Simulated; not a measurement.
# The stack of 1T-PtSe2 under 1T-ZrS2, shifted by a third of the diagonal between two gates, part 2 of 3

Aim: screening and gap of the neutral stack of 1T-PtSe2 under 1T-ZrS2, shifted by a third of the diagonal between oppositely charged gates.

Plane-wave DFT, PBE-D3(BJ), built-in PAW (the session's first sound run).

So far. Step 2 (Relaxation): The lattice constant a goes from 3.715 to 3.678 Å.

## (3) Gated layer, displacement field 0

The slab is cut off from its images along the normal. Two sheets of opposite charge stand for the gates, so the stack stays neutral in a displacement field; barriers ahead of the sheets keep electrons from leaking to them. The uncharged case sets the zero.

The cell differs from the one that the last finished run ended in (c 40.737 → 46.987 Å).

input.yaml

```yaml
crystal:
  lattice:
    - [3.6777649384, 0.0, 0.0]
    - [-1.8388824692, 3.1850378658, 0.0]
    - [0.0, 0.0, 46.9870302308]
  atoms:
    - { symbol: Se, position: [0.6666666667, 0.3333333333, 0.4096875224] }
    - { symbol: Pt, position: [0.0, 0.0, 0.438239574] }
    - { symbol: Se, position: [0.3333333333, 0.6666666667, 0.466648484] }
    - { symbol: S, position: [0.0, 0.0, 0.5288920549] }
    - { symbol: Zr, position: [0.3333333333, 0.6666666667, 0.5595834948] }
    - { symbol: S, position: [0.6666666667, 0.3333333333, 0.5903124776] }
  periodic: [true, true, false]
  symmetry: { detect: true }
kpoints:
  mp_grid: { grid: [24, 24, 1] }
  band_path:
    path: [[0, 0, 0], [0.5, 0, 0], [0.33333333, 0.33333333, 0], [0, 0, 0]]
    npoints: 16
hamiltonian:
  xc: pbe
  dispersion: d3bj
scf:
  occupations: { method: fermi_dirac, width: 0.02585 }
  convergence: { dr2_threshold: 1.0e-10 }
output:
  forces: true
  eigenvalues: true
  dos: { projected: true, e_range: [-3, 3], de: 0.01 }
  write_potential: true
  write_density: true
  volumetric_format: npy
  elf: true
external_charges:
  - { charge: 0, barrier: 10, axis: 3, height: 30.737, sigma: 0.25 }
  - { charge: 0, barrier: 10, axis: 3, height: 16.25, sigma: 0.25 }
```

Launch:

```bash
dft run input.yaml --threads 4 --pin off --max-ram 6144MiB --backend cpu --events-out ev --progress --plain --runs-dir out
```

Numbers of over 12 decimals in the logs are rounded to 6 here.

The program printed:

```text
[...]
Crystal: 6 atoms, lattice volume = 550.398 Å³
Basis set: ecut = 420 eV, 10741 PW (Γ), exchange–correlation on 50×50×640 points (8 copies of the dense FFT grid, shifted against one another)
Bands: 45, of which v1, the nominal top of the filled ones, is band 37 counted from 1 (36 counted from 0)
Symmetry: 6 space group operations
[...]
k-points: 61 of 576 (time reversal used)
[...]
SCF iter   1: F=—  HF=-29456.895050 eV  |F-HF|=—  |Δ(HF+E_count)|=         —  Δρ=1.36e-3  dr2=1.09e-1  ethr=1.77e-3  ⟨swp⟩=17.0  Hψ=19733  notcnv=0  defer=10
[...]
SCF iter  15: F=-29456.884028 eV  HF=-29456.884028 eV  |F-HF|=9.24e-10  |Δ(HF+E_count)|=  3.71e-10  Δρ=6.34e-8  dr2=2.32e-11  ethr=1.00e-12  ⟨swp⟩=21.3  Hψ=22338  notcnv=0
SCF 1 converged in 15 iterations: F = -29456.884028 eV  dr2 = 2.32e-11
[...]
NSCF: frozen V_eff on 49 k-points
[...]
SCF converged after 15 iterations
Free energy (F): -29456.884028 eV
[...]
Internal energy: -29456.884021 eV  (E = F + TS)
E sigma→0 (E₀):  -29456.884024 eV
Entropy (-TS):   -0.000007 eV (-0.001 meV/atom)
Fermi energy:    -5.316027 eV
[...]
--- Forces (eV/Å), atoms and charges each counted from 1 ---
  atom   1  Se     0.00000000     0.00000000     0.02959278
  atom   2  Pt     0.00000000    -0.00000000     0.00700411
  atom   3  Se     0.00000000    -0.00000000    -0.00195234
  atom   4  S     -0.00000000     0.00000000     0.00364467
  atom   5  Zr     0.00000000     0.00000000    -0.00709238
  atom   6  S      0.00000000    -0.00000000    -0.01531782
  external charge   1     0.00000000     0.00000000     0.01893604
  external charge   2     0.00000000     0.00000000    -0.03481396
  max |Σ_I F_I| component, the external charges' with the atoms': 1.10e-6 eV/Å
--- Band table (eV; the first three rows and the last of 61) ---
  k-point 0: bands = [... 33 lower, -6.3507, -5.9319, -5.6024, -5.6024, -4.6252, -4.6252, -3.6365, -2.6476, ... 4 higher]
  k-point 1: bands = [... 33 lower, -6.4066, -5.9356, -5.5995, -5.5882, -4.5951, -4.5576, -3.6103, -2.7926, ... 4 higher]
  k-point 2: bands = [... 33 lower, -6.5481, -5.9360, -5.5970, -5.5634, -4.5509, -4.3823, -3.5420, -3.1320, ... 4 higher]
  k-point 60: bands = [... 33 lower, -7.8597, -7.7049, -6.6147, -6.5647, -4.0126, -3.9178, -3.7689, -3.1442, ... 4 higher]
```

Wall time 1.7 min (4 threads of Arm Neoverse V2, shared host); peak memory 1.8 GiB; 6.5 min of CPU time.

The column dr2 measures how far the density is from self-consistency, as an energy; F and HF (Harris–Foulkes) agree once it is small.

Numbers from this step:

```yaml
gap_along_the_path: 0.4408 eV
smallest_direct_gap_along_the_path: 0.9773 eV
gap_the_smaller_of_path_and_mesh: 0.4408 eV
potential_beyond_the_upper_barrier_and_gate_less_the_barrier_from_the_fermi_level: 5.422 eV
```

Running mean over a fixed 2.8 Å (it still follows the layers) of the planar mean; beyond a gate it holds the 10 eV model barrier. Electron's electrostatic potential energy less the Fermi level against z:

```csv
z (Å),electron's electrostatic potential energy less the Fermi level (eV)
5.0,15.2
7.5,15.2
10.0,15.2
12.5,15.2
15.0,14.5
17.5,4.39
20.0,-7.40
22.5,-0.748
25.0,-5.18
27.5,-5.65
30.0,7.50
32.5,15.4
35.0,15.4
37.5,15.4
40.0,15.4
42.5,15.4
```

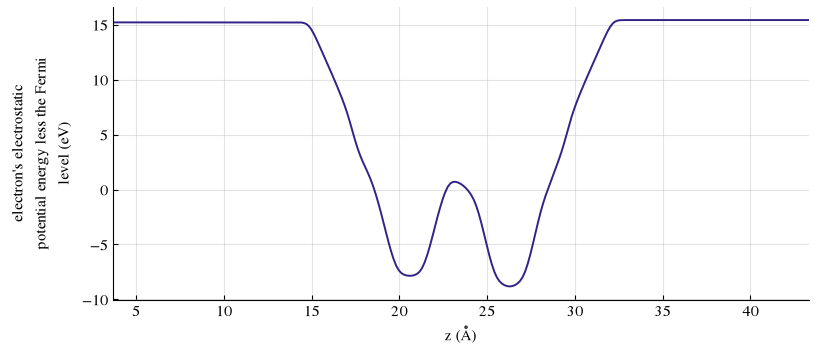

Electron's electrostatic potential energy less the Fermi level, plotted against z.

The density of states has structure finer than the step of the table below, so its rows give means over 0.2 eV, whole bins alone (the curve runs from -3 to 2.2 eV). Peaks (eV: height): -2.94: 8.87, -2.56: 15.0, -2.49: 12.7, -1.68: 8.96, -1.48: 9.53, -0.62: 9.54, 2.04: 8.92.

The density of states by energy, zero at the Fermi level of the run, which the smearing sets inside the gap; means over each step:

```csv
energy (eV),density of states (states/eV a cell)
-2.8,3.50
-2.6,9.90
-2.4,5.13
-2.2,5.34
-2.0,5.09
-1.8,4.16
-1.6,6.92
-1.4,4.42
-1.2,3.18
-1.0,2.73
-0.8,2.67
-0.6,4.02
-0.4,2.79
-0.2,1.76
0.0,0
0.2,0.531
0.4,1.43
0.6,1.75
0.8,2.84
1.0,2.86
1.2,4.47
1.4,3.91
1.6,3.13
1.8,4.82
2.0,6.75
```

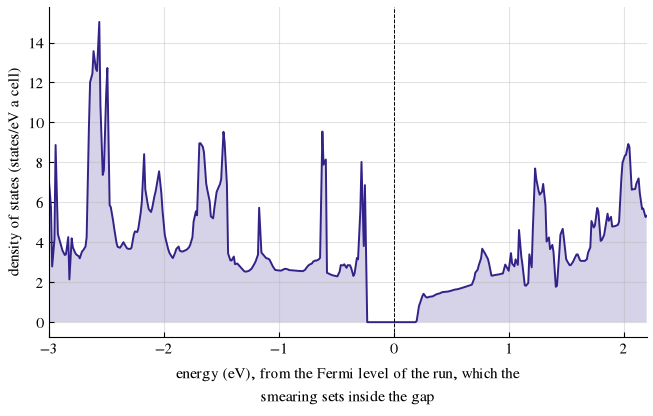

Density of states, plotted against energy.

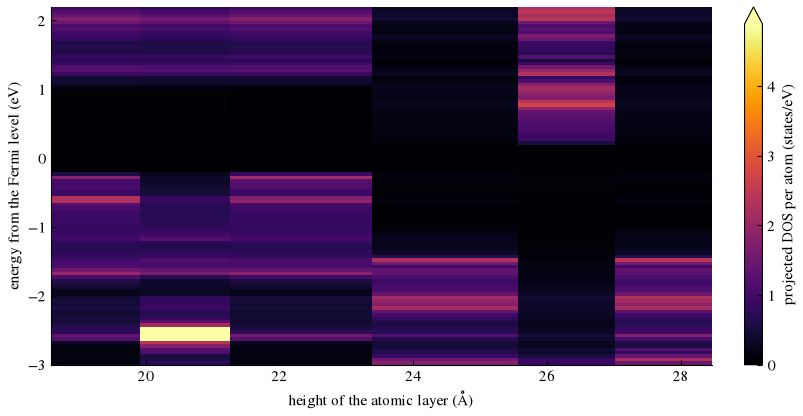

Projected DOS per atom over height of the atomic layer and energy from the Fermi level. Layers: Se Pt Se S Zr S from below.

Electronic bands along the path, in eV, zero at the Fermi level of the run, which the smearing sets inside the gap:

```csv
point,band 34,band 35,band 36,band 37,band 38,band 39,band 40,band 41
Γ,-1.03,-0.62,-0.29,-0.29,0.69,0.69,1.68,2.67
M,-2.19,-2.12,-1.92,-1.77,0.20,2.15,2.36,2.41
K,-2.54,-2.39,-1.30,-1.25,1.30,1.40,1.55,2.17
Γ,-1.03,-0.62,-0.29,-0.29,0.69,0.69,1.68,2.67
```

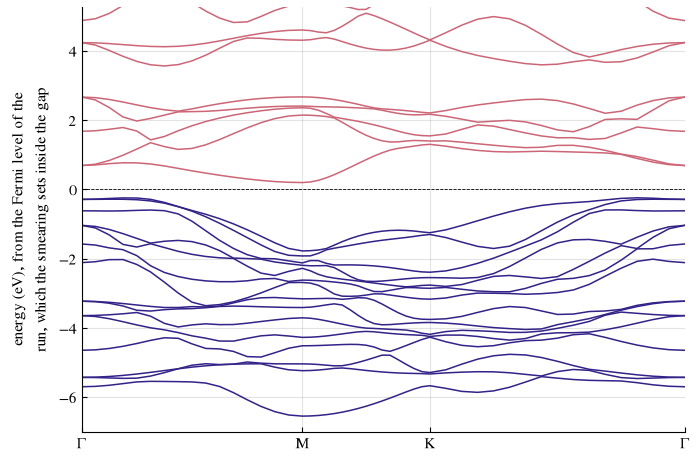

Electronic bands along the path; lines of filled and empty bands in two colours.

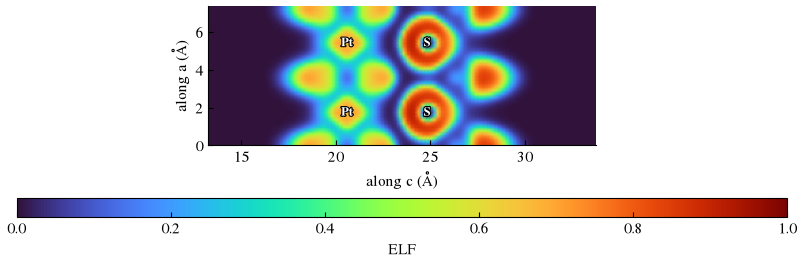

ELF in the ca plane at fractional y = 0.000, with atoms of Pt and S within 0.2 Å of it. It is the smooth field of the valence electrons, not physical close to the nuclei. The map starts off the cell's origin, so that atoms lie inside it. The far vacuum is left out of the map.

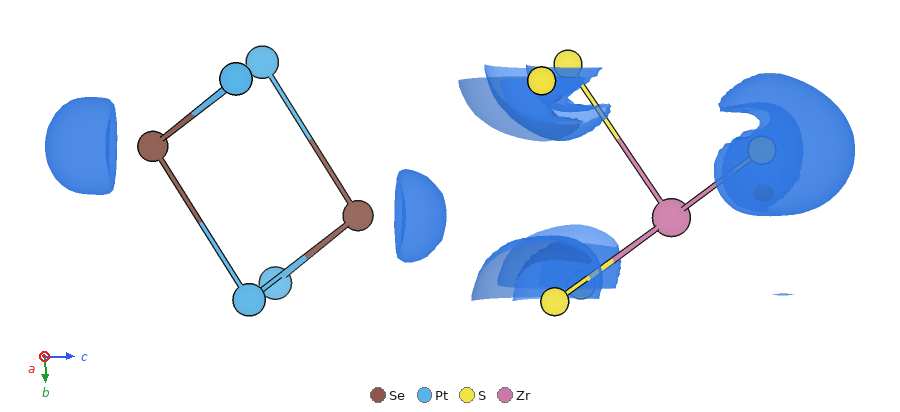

Surface of ELF = 0.84. Bonds to atoms that aren't drawn are left out.

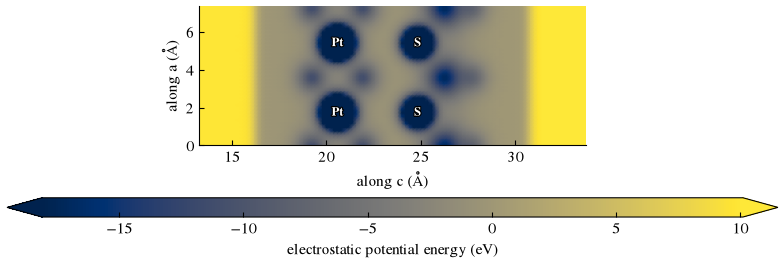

Electrostatic potential energy in the ca plane at fractional y = 0.000, with atoms of Pt and S within 0.2 Å of it. With pseudopotentials it is smooth inside the atoms' cores, unlike the true potential. The map starts off the cell's origin, so that atoms lie inside it. The far vacuum is left out of the map.

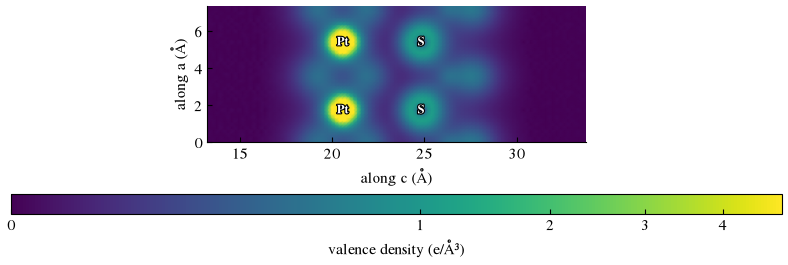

Valence density in the ca plane at fractional y = 0.000, with atoms of Pt and S within 0.2 Å of it. It is the smooth field of the valence electrons, not physical close to the nuclei. The map starts off the cell's origin, so that atoms lie inside it. The colour scale is stretched toward low values. The far vacuum is left out of the map.

The gap, the smaller of path and mesh, is 0.441 eV.

## (4) Gated layer, displacement field 0.543 V/nm

Changes to input.yaml since step 3:

```diff
@@ -28,3 +28,2 @@
   eigenvalues: true
-  dos: { projected: true, e_range: [-3, 3], de: 0.01 }
   write_potential: true
@@ -32,5 +31,6 @@
   volumetric_format: npy
-  elf: true
 external_charges:
   - { charge: 0, barrier: 10, axis: 3, height: 30.737, sigma: 0.25 }
+  - { charge: -0.003514, axis: 3, height: 32.237, sigma: 0.5 }
   - { charge: 0, barrier: 10, axis: 3, height: 16.25, sigma: 0.25 }
+  - { charge: 0.003514, axis: 3, height: 14.75, sigma: 0.5 }
```

The program printed:

```text
[...]
Crystal: 6 atoms, lattice volume = 550.398 Å³
Basis set: ecut = 420 eV, 10741 PW (Γ), exchange–correlation on 50×50×640 points (8 copies of the dense FFT grid, shifted against one another)
Bands: 45, of which v1, the nominal top of the filled ones, is band 37 counted from 1 (36 counted from 0)
Symmetry: 6 space group operations
[...]
k-points: 61 of 576 (time reversal used)
[...]
SCF iter   1: F=—  HF=-29458.672764 eV  |F-HF|=—  |Δ(HF+E_count)|=         —  Δρ=3.45e-2  dr2=1.77e1  ethr=3.10e-3  ⟨swp⟩=16.0  Hψ=19466  notcnv=0
[...]
SCF iter  17: F=-29456.882598 eV  HF=-29456.882598 eV  |F-HF|=1.71e-9  |Δ(HF+E_count)|=  8.73e-10  Δρ=2.73e-8  dr2=1.13e-11  ethr=1.00e-12  ⟨swp⟩=9.9  Hψ=16463  notcnv=0
SCF 1 converged in 17 iterations: F = -29456.882598 eV  dr2 = 1.13e-11
[...]
SCF converged after 17 iterations
Free energy (F): -29456.882598 eV
[...]
Internal energy: -29456.882594 eV  (E = F + TS)
E sigma→0 (E₀):  -29456.882596 eV
Entropy (-TS):   -0.000004 eV (-0.001 meV/atom)
Fermi energy:    -5.318925 eV
[...]
--- Forces (eV/Å), atoms and charges each counted from 1 ---
  atom   1  Se     0.00000000     0.00000000     0.02961536
  atom   2  Pt     0.00000000    -0.00000000     0.00696505
  atom   3  Se     0.00000000    -0.00000000    -0.00177723
  atom   4  S      0.00000000     0.00000000    -0.00484411
  atom   5  Zr    -0.00000000     0.00000000     0.01267570
  atom   6  S      0.00000000    -0.00000000    -0.02554008
  external charge   1     0.00000000     0.00000000     0.01851191
  external charge   2     0.00000000     0.00000000    -0.00009558
  external charge   3     0.00000000     0.00000000    -0.03560472
  external charge   4     0.00000000     0.00000000     0.00009488
  max |Σ_I F_I| component, the external charges' with the atoms': 1.17e-6 eV/Å
--- Band table (eV; the first three rows and the last of 61) ---
  k-point 0: bands = [... 33 lower, -6.3374, -5.9471, -5.6264, -5.6264, -4.6125, -4.6125, -3.6232, -2.6718, ... 4 higher]
  k-point 1: bands = [... 33 lower, -6.3933, -5.9528, -5.6235, -5.6106, -4.5824, -4.5449, -3.5971, -2.8168, ... 4 higher]
  k-point 2: bands = [... 33 lower, -6.5348, -5.9578, -5.6209, -5.5827, -4.5381, -4.3695, -3.5304, -3.1546, ... 4 higher]
  k-point 60: bands = [... 33 lower, -7.8485, -7.7153, -6.6404, -6.5863, -4.0160, -3.9401, -3.7784, -3.1318, ... 4 higher]
```

Wall time 1.8 min (4 threads); peak memory 1.6 GiB; 7.2 min of CPU time.

Numbers from this step:

* gap along the path: 0.4716 eV
* smallest direct gap along the path: 1.014 eV
* gap, the smaller of path and mesh: 0.4716 eV
* potential beyond the upper barrier and gate, less the barrier, from the Fermi level: 5.634 eV

Electronic bands along the path, in eV, zero at the Fermi level of the run, which the smearing sets inside the gap:

```csv
point,band 34,band 35,band 36,band 37,band 38,band 39,band 40,band 41
Γ,-1.02,-0.63,-0.31,-0.31,0.71,0.71,1.70,2.65
M,-2.19,-2.13,-1.91,-1.79,0.22,2.13,2.35,2.41
K,-2.53,-2.40,-1.32,-1.27,1.30,1.38,1.54,2.19
Γ,-1.02,-0.63,-0.31,-0.31,0.71,0.71,1.70,2.65
```

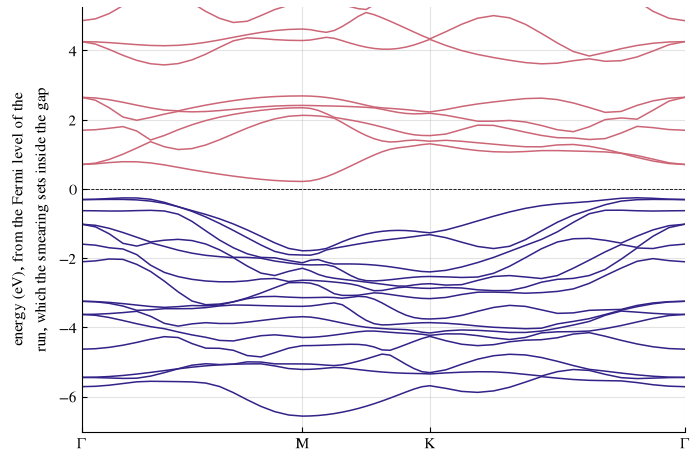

Electronic bands along the path; lines of filled and empty bands in two colours.

The gap, the smaller of path and mesh, is 0.472 eV.

## (5) Gated layer, displacement field 1.09 V/nm

Changes to input.yaml since step 4:

```diff
@@ -33,4 +33,4 @@
   - { charge: 0, barrier: 10, axis: 3, height: 30.737, sigma: 0.25 }
-  - { charge: -0.003514, axis: 3, height: 32.237, sigma: 0.5 }
+  - { charge: -0.007028, axis: 3, height: 32.237, sigma: 0.5 }
   - { charge: 0, barrier: 10, axis: 3, height: 16.25, sigma: 0.25 }
-  - { charge: 0.003514, axis: 3, height: 14.75, sigma: 0.5 }
+  - { charge: 0.007028, axis: 3, height: 14.75, sigma: 0.5 }
```

The program printed:

```text
[...]
Crystal: 6 atoms, lattice volume = 550.398 Å³
Basis set: ecut = 420 eV, 10741 PW (Γ), exchange–correlation on 50×50×640 points (8 copies of the dense FFT grid, shifted against one another)
Bands: 45, of which v1, the nominal top of the filled ones, is band 37 counted from 1 (36 counted from 0)
Symmetry: 6 space group operations
[...]
k-points: 61 of 576 (time reversal used)
[...]
--- Band table (eV; the first three rows and the last of 61) ---
  k-point 0: bands = [... 33 lower, -6.3241, -5.9623, -5.6508, -5.6508, -4.5996, -4.5996, -3.6098, -2.6966, ... 4 higher]
  k-point 1: bands = [... 33 lower, -6.3799, -5.9700, -5.6480, -5.6333, -4.5695, -4.5320, -3.5838, -2.8415, ... 4 higher]
  k-point 2: bands = [... 33 lower, -6.5214, -5.9801, -5.6455, -5.6022, -4.5252, -4.3567, -3.5191, -3.1773, ... 4 higher]
  k-point 60: bands = [... 33 lower, -7.8373, -7.7253, -6.6667, -6.6083, -4.0227, -3.9631, -3.7849, -3.1193, ... 4 higher]
[key lines of the parts left out:]
SCF converged after 17 iterations
Free energy (F): -29456.879801 eV
Fermi energy:    -5.321787 eV
```

The job ended after 1.9 min (4 threads; peak memory 1.6 GiB).

The gap, the smaller of path and mesh, is 0.503 eV.

## (6) Gated layer, displacement field 2.17 V/nm

Changes to input.yaml since step 5:

```diff
@@ -28,2 +28,3 @@
   eigenvalues: true
+  dos: { projected: true, e_range: [-3, 3], de: 0.01 }
   write_potential: true
@@ -31,6 +32,7 @@
   volumetric_format: npy
+  elf: true
 external_charges:
   - { charge: 0, barrier: 10, axis: 3, height: 30.737, sigma: 0.25 }
-  - { charge: -0.007028, axis: 3, height: 32.237, sigma: 0.5 }
+  - { charge: -0.014057, axis: 3, height: 32.237, sigma: 0.5 }
   - { charge: 0, barrier: 10, axis: 3, height: 16.25, sigma: 0.25 }
-  - { charge: 0.007028, axis: 3, height: 14.75, sigma: 0.5 }
+  - { charge: 0.014057, axis: 3, height: 14.75, sigma: 0.5 }
```

The program printed:

```text
[...]
Crystal: 6 atoms, lattice volume = 550.398 Å³
Basis set: ecut = 420 eV, 10741 PW (Γ), exchange–correlation on 50×50×640 points (8 copies of the dense FFT grid, shifted against one another)
Bands: 45, of which v1, the nominal top of the filled ones, is band 37 counted from 1 (36 counted from 0)
Symmetry: 6 space group operations
[...]
k-points: 61 of 576 (time reversal used)
[...]
--- Band table (eV; the first three rows and the last of 61) ---
  k-point 0: bands = [... 33 lower, -6.2975, -5.9925, -5.7012, -5.7012, -4.5739, -4.5739, -3.5830, -2.7478, ... 4 higher]
  k-point 1: bands = [... 33 lower, -6.3533, -6.0046, -5.6985, -5.6798, -4.5437, -4.5062, -3.5573, -2.8924, ... 4 higher]
  k-point 2: bands = [... 33 lower, -6.4947, -6.0254, -5.6961, -5.6417, -4.4994, -4.3308, -3.4983, -3.2226, ... 4 higher]
  k-point 60: bands = [... 33 lower, -7.8148, -7.7441, -6.7209, -6.6536, -4.0463, -4.0107, -3.7892, -3.0942, ... 4 higher]
[key lines of the parts left out:]
SCF converged after 16 iterations
Free energy (F): -29456.870097 eV
Fermi energy:    -5.327363 eV
```

The job ended after 1.8 min (4 threads; peak memory 1.8 GiB; 6.9 min of CPU time).

The density of states has structure finer than the step of the table below, so its rows give means over 0.25 eV, whole bins alone (the curve runs from -3 to 2.26 eV). Peaks (eV: height): -2.880: 9.27, -2.670: 15.1, -2.580: 11.5, -1.730: 10.0, -1.420: 9.13, -0.700: 17.2, 1.260: 9.67.

Table of density of states by energy, zero at the Fermi level of the run, which the smearing sets inside the gap; means over each step:

```csv
energy (eV),density of states (states/eV a cell)
-2.75,8.24
-2.50,6.03
-2.25,4.07
-2.00,5.31
-1.75,6.15
-1.50,5.88
-1.25,3.27
-1.00,2.82
-0.75,3.94
-0.50,2.58
-0.25,0.866
0.00,0
0.25,0.490
0.50,1.51
0.75,2.39
1.00,3.68
1.25,4.97
1.50,3.24
1.75,4.81
2.00,5.95
```

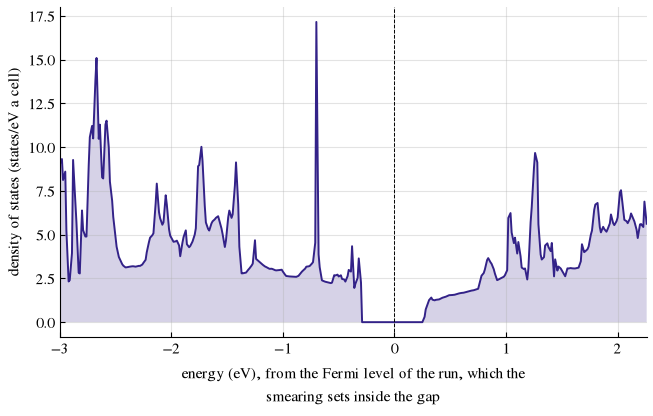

Density of states, plotted against energy.

The gap, the smaller of path and mesh, is 0.565 eV.

(Part 2 of 3 ends here.)

[Logs are printed without paths, hosts, clocks, repeated set-up lines and the standing remarks that a program may print on its own settings, such as how far it seeks lower states.]

[Hosts, paths, dates, database ids (printed as entryN), source tags and the programs' standing remarks are cut or masked in the printed files.]

[Maps of the electrostatic potential energy from the program leave out the sawtooth potential of an applied field or a dipole correction, so their vacuum need not be flat; planar profiles and work functions include it.]
